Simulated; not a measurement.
## Nudged elastic band of BSiN₃H₉Cl (part 2 of 2)

Continued. System: BSiN₃H₉Cl. Method: RKS revPBE/6-31G*. It belongs to a series of runs on one base structure; here: band between the two ends.

Geometry of the input (Å):
```
B  -0.4854  0.9194  -0.0743
N  -0.4616  0.4667  1.2900
H  -1.3272  0.2312  1.7742
H  0.2438  0.8388  1.9233
Cl 0.9944  1.7450  -0.7097
N  -1.5789  0.7294  -0.9577
H  -2.4199  0.2126  -0.7101
H  -1.5194  0.9666  -1.9437
N  0.7156  -2.7154  1.2899
H  -0.0338  -3.3026  1.6630
Si 2.2965  -2.9061  2.0255
H  2.6589  -4.3646  1.9667
H  3.2786  -2.1009  1.2245
H  2.4650  -2.4785  3.4724
H  0.3748  -1.7524  1.1752
```

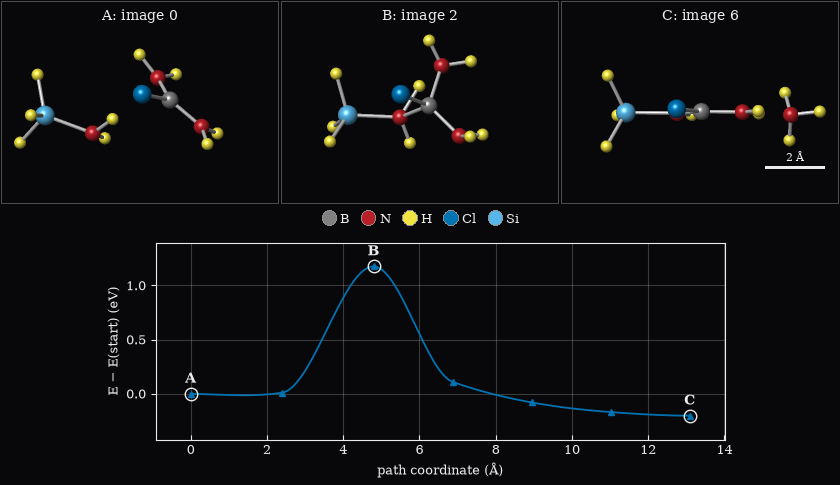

Fig. 1: Images of the last band (counted from 0; ball-and-stick, seen at a tilt) above the energy along the path; the line is a cubic interpolation that uses the forces. The highest image is number 2, 1.176 eV above the start and 1.379 eV above the end (the climbing image); the end lies 0.203 eV below the start. The path is 13.09 Å long. The band converged in 26 iterations.

```
Total energy: -25688.99740599 eV, -944.0532420423 hartree
Atom 0 at     0.024298    -0.234790     0.434647 Å, force     0.004037    -0.001682    -0.005308 eV/Å
Atom 1 at    -0.621826     0.124230     1.889643 Å, force    -0.010594    -0.001847    -0.008800 eV/Å
Atom 2 at    -1.581669     0.485113     1.886454 Å, force     0.004916    -0.004203     0.002491 eV/Å
Atom 3 at    -0.044746     0.723608     2.489696 Å, force     0.004114     0.008196     0.002930 eV/Å
Atom 4 at     1.555582     0.801390     0.101522 Å, force    -0.006938    -0.004605     0.003232 eV/Å
Atom 5 at    -0.901682    -0.295660    -0.731418 Å, force     0.004065     0.005765    -0.000391 eV/Å
Atom 6 at    -1.886127    -0.461853    -0.500590 Å, force    -0.002237    -0.000715    -0.000515 eV/Å
Atom 7 at    -0.854809     0.530230    -1.331126 Å, force    -0.000052    -0.002429    -0.000896 eV/Å
Atom 8 at     0.391727    -1.753627     0.976426 Å, force     0.026150    -0.000636     0.009224 eV/Å
Atom 9 at    -0.128485    -2.434743     0.406943 Å, force    -0.005419     0.000980     0.004082 eV/Å
Atom 10 at     2.049447    -2.321145     1.362100 Å, force    -0.017626     0.005737    -0.004294 eV/Å
Atom 11 at     1.937140    -3.736750     1.857354 Å, force     0.000363    -0.003157    -0.005972 eV/Å
Atom 12 at     2.973778    -2.298982     0.183952 Å, force    -0.000062    -0.000119    -0.000331 eV/Å
Atom 13 at     2.589486    -1.464621     2.463614 Å, force     0.002073     0.000298     0.003370 eV/Å
Atom 14 at    -0.300814    -1.173100     1.920084 Å, force    -0.002791    -0.001583     0.001178 eV/Å
Dipole moment:    -0.685171    -0.136817     0.419374 e Å
this run last wrote the band of iteration 26 to [file]
```

The last band as extended XYZ (Å, eV, eV/Å):
```
15
Properties=species:S:1:pos:R:3:forces:R:3 image=0 energy=-25690.17340
B    -0.4854    0.9194   -0.0743   -0.0224  -0.0183  -0.0015
N    -0.4616    0.4667    1.2900    0.0086   0.0173  -0.0059
H    -1.3272    0.2312    1.7742    0.0025   0.0001  -0.0020
H     0.2438    0.8388    1.9233   -0.0118  -0.0072  -0.0111
Cl    0.9944    1.7450   -0.7097   -0.0045   0.0000   0.0003
N    -1.5789    0.7294   -0.9577   -0.0063  -0.0106   0.0077
H    -2.4199    0.2126   -0.7101    0.0264   0.0158  -0.0008
H    -1.5194    0.9666   -1.9437    0.0067   0.0035   0.0125
N     0.7156   -2.7154    1.2899    0.0162   0.0190   0.0130
H    -0.0338   -3.3026    1.6630    0.0046   0.0046  -0.0025
Si    2.2965   -2.9061    2.0255    0.0002  -0.0085   0.0014
H     2.6589   -4.3646    1.9667   -0.0064   0.0207   0.0074
H     3.2786   -2.1009    1.2245   -0.0069  -0.0046   0.0049
H     2.4650   -2.4785    3.4724   -0.0056  -0.0104  -0.0263
H     0.3748   -1.7524    1.1752   -0.0011  -0.0215   0.0029
15
Properties=species:S:1:pos:R:3:forces:R:3 image=1 energy=-25690.16367
B    -0.3233    0.7205    0.2262   -0.0213   0.0305  -0.0019
N    -0.6357    0.6083    1.6191   -0.0041   0.0074  -0.0081
H    -1.5798    0.4210    1.9514   -0.0002  -0.0012   0.0048
H    -0.0444    1.0437    2.3224   -0.0011   0.0112  -0.0046
Cl    1.3014    1.3805   -0.2205   -0.0010   0.0211  -0.0091
N    -1.1851    0.2971   -0.8181   -0.0003   0.0131   0.0018
H    -2.1118   -0.0922   -0.6656   -0.0066   0.0139  -0.0077
H    -0.9174    0.3637   -1.7950   -0.0062  -0.0032  -0.0151
N     0.4183   -2.5355    1.5470    0.0009  -0.0017   0.0186
H    -0.0465   -2.9963    0.7607    0.0089  -0.0189   0.0126
Si    2.1589   -2.7368    1.6597    0.0067  -0.0131   0.0066
H     2.4584   -4.1741    1.9807    0.0150  -0.0175  -0.0020
H     2.9964   -2.3855    0.4495   -0.0003  -0.0011   0.0076
H     2.6204   -1.8623    2.7908    0.0032  -0.0165   0.0065
H     0.0912   -1.5628    1.6011    0.0065  -0.0240  -0.0100
15
Properties=species:S:1:pos:R:3:forces:R:3 image=2 energy=-25688.99736
B     0.0243   -0.2348    0.4346    0.0040  -0.0017  -0.0053
N    -0.6218    0.1242    1.8896   -0.0106  -0.0018  -0.0088
H    -1.5817    0.4851    1.8865    0.0049  -0.0042   0.0025
H    -0.0447    0.7236    2.4897    0.0041   0.0082   0.0029
Cl    1.5556    0.8014    0.1015   -0.0069  -0.0046   0.0032
N    -0.9017   -0.2957   -0.7314    0.0041   0.0058  -0.0004
H    -1.8861   -0.4619   -0.5006   -0.0022  -0.0007  -0.0005
H    -0.8548    0.5302   -1.3311   -0.0001  -0.0024  -0.0009
N     0.3917   -1.7536    0.9764    0.0261  -0.0006   0.0092
H    -0.1285   -2.4347    0.4069   -0.0054   0.0010   0.0041
Si    2.0494   -2.3211    1.3621   -0.0176   0.0057  -0.0043
H     1.9371   -3.7367    1.8574    0.0004  -0.0032  -0.0060
H     2.9738   -2.2990    0.1840   -0.0001  -0.0001  -0.0003
H     2.5895   -1.4646    2.4636    0.0021   0.0003   0.0034
H    -0.3008   -1.1731    1.9201   -0.0028  -0.0016   0.0012
15
Properties=species:S:1:pos:R:3:forces:R:3 image=3 energy=-25690.06339
B     0.3427   -0.5540   -0.2275    0.0270  -0.0296  -0.0597
N    -1.0587    0.2563    2.3747   -0.0564   0.0115   0.0352
H    -1.6350    0.3592    3.2176   -0.0122  -0.0055   0.1213
H    -0.2640    0.8948    2.5078   -0.0202   0.0230  -0.0015
Cl    1.6853    0.6733   -0.2872    0.0180  -0.0161  -0.0365
N    -0.8639   -0.2604   -0.9200    0.0064   0.0082  -0.0190
H    -1.7317   -0.6954   -0.6077    0.0272  -0.0220  -0.0253
H    -1.0233    0.6984   -1.2223    0.0008   0.0088   0.0041
N     0.6135   -1.7863    0.4697    0.0158   0.0118  -0.0559
H    -0.1230   -2.4934    0.4164    0.0060  -0.0113   0.0057
Si    2.1518   -2.3332    1.1527    0.0092  -0.0062  -0.0018
H     1.8919   -3.7190    1.6741   -0.0131   0.0007  -0.0050
H     3.2541   -2.3961    0.1392    0.0303  -0.0143   0.0054
H     2.6029   -1.4729    2.2972   -0.0062  -0.0051  -0.0111
H    -0.6415   -0.6820    2.4247   -0.0326   0.0462   0.0442
15
Properties=species:S:1:pos:R:3:forces:R:3 image=4 energy=-25690.25378
B     0.6874   -0.4945   -0.3265    0.0103   0.0025  -0.0061
N    -1.7290   -0.1518    2.2427   -0.0143  -0.0130  -0.0002
H    -2.4567   -0.0176    2.9566   -0.0215  -0.0060  -0.0017
H    -1.2560    0.7578    2.1614   -0.0269  -0.0035  -0.0098
Cl    2.1695    0.3806   -0.9117    0.0118  -0.0155  -0.0273
N    -0.5860   -0.0059   -0.7121    0.0012   0.0118   0.0107
H    -1.4150   -0.2529   -0.1667    0.0061   0.0128   0.0232
H    -0.6853    0.8429   -1.2620    0.0080   0.0036   0.0003
N     0.8712   -1.6587    0.5013    0.0060   0.0078   0.0042
H     0.0099   -2.1642    0.7204    0.0022   0.0092   0.0138
Si    2.3460   -2.3251    1.2069    0.0036  -0.0039  -0.0023
H     1.9300   -3.6142    1.8595    0.0003   0.0031   0.0038
H     3.4076   -2.6098    0.1895    0.0022  -0.0133  -0.0092
H     2.9348   -1.4369    2.2676    0.0173   0.0001  -0.0089
H    -1.0269   -0.7605    2.6826   -0.0062   0.0042   0.0095
15
Properties=species:S:1:pos:R:3:forces:R:3 image=5 energy=-25690.34279
B     0.9518   -0.4886   -0.2289   -0.0006  -0.0009   0.0008
N    -2.1628   -0.0783    1.9518   -0.0032  -0.0003  -0.0044
H    -3.0606   -0.5215    2.1831   -0.0074  -0.0074  -0.0066
H    -2.2988    0.9256    2.1256   -0.0126   0.0052   0.0025
Cl    2.4575    0.0636   -1.0908    0.0022  -0.0044  -0.0061
N    -0.2692    0.1692   -0.4975    0.0027   0.0015   0.0076
H    -1.0928    0.0252    0.1021    0.0040   0.0037   0.0036
H    -0.3237    0.9591   -1.1338    0.0009   0.0014   0.0017
N     1.0732   -1.5911    0.6928    0.0070  -0.0009   0.0021
H     0.1871   -1.9181    1.0830    0.0032   0.0040   0.0058
Si    2.5103   -2.4542    1.2390   -0.0009  -0.0004  -0.0023
H     2.0006   -3.5300    2.1595    0.0027   0.0017   0.0025
H     3.2781   -3.1021    0.1254   -0.0025  -0.0062  -0.0042
H     3.4570   -1.5847    2.0168    0.0096  -0.0015  -0.0063
H    -1.5065   -0.3848    2.6813   -0.0049   0.0045   0.0033
15
Properties=species:S:1:pos:R:3:forces:R:3 image=6 energy=-25690.37626
B     1.1252   -0.4586   -0.0290    0.0017   0.0024  -0.0024
N    -2.5000    0.0307    1.7244   -0.0011  -0.0003   0.0015
H    -3.0516   -0.8284    1.6064    0.0013  -0.0004  -0.0006
H    -3.1497    0.8010    1.5217    0.0001  -0.0001  -0.0008
Cl    2.5206   -0.1362   -1.1582   -0.0024   0.0003   0.0018
N    -0.0273    0.3479   -0.1362    0.0047  -0.0025   0.0002
H    -0.8560    0.2428    0.4688   -0.0008   0.0006  -0.0002
H    -0.0865    1.0943   -0.8229   -0.0006  -0.0007   0.0012
N     1.2810   -1.5330    0.9200   -0.0128  -0.0075   0.0144
H     0.4796   -1.6909    1.5344    0.0045   0.0091  -0.0105
Si    2.6531   -2.6100    1.1767    0.0077  -0.0006  -0.0045
H     2.2314   -3.5306    2.2903   -0.0006   0.0011   0.0003
H     2.9860   -3.4455   -0.0252   -0.0010  -0.0008   0.0009
H     3.9004   -1.8931    1.6069   -0.0003  -0.0005  -0.0010
H    -2.3050    0.0989    2.7312   -0.0002  -0.0002  -0.0003
```

Key numbers:

| quantity | value |
| --- | --- |
| outcome | converged |
| highest image above the start | 1.176 eV |
| highest image above the end | 1.379 eV |
| wall time | 3.6 min (CPU time 13 min) |
| peak memory | 0.19 GiB |

Whether the highest image is a saddle point, and of what order, was not checked.

Hardware used: 4 threads of Arm Neoverse V1. The host was shared with other jobs. The program was a development build.
